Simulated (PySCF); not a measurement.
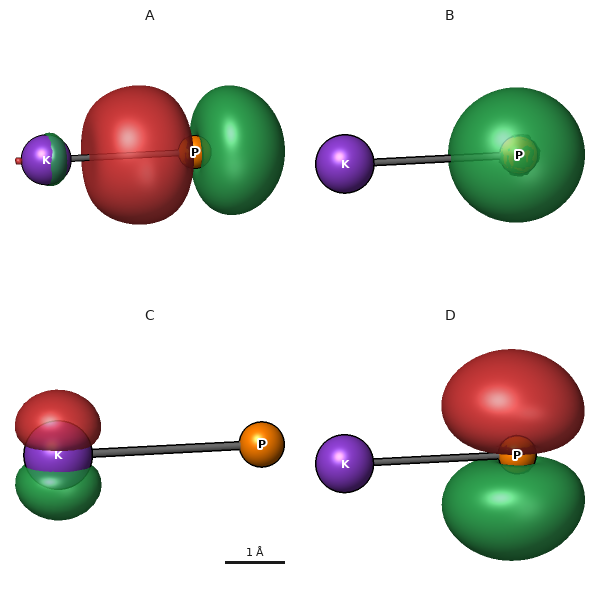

The picture shows: KP (charge +1, quartet). Four frontier β-spin orbitals, each drawn at the value that holds 80 % of its norm (green and red are the two phases), in no order; of a degenerate pair one member is drawn.

These are results of PBE0/aug-pcseg-1, non-relativistic, at a bond length of 3.589 Å (PySCF), not measurements.

Question: Name the orbitals and rank them from lowest to highest energy.

Answer: Orbital C: π, occupied in this spin, −26.72 eV; almost wholly on K.
Orbital B: σ, occupied in this spin, −17.19 eV; almost wholly on P.
Orbital A: σ, empty in this spin, −7.20 eV; mainly on P (85 %).
Orbital D: π, empty in this spin, −6.68 eV; mainly on P (100 %).
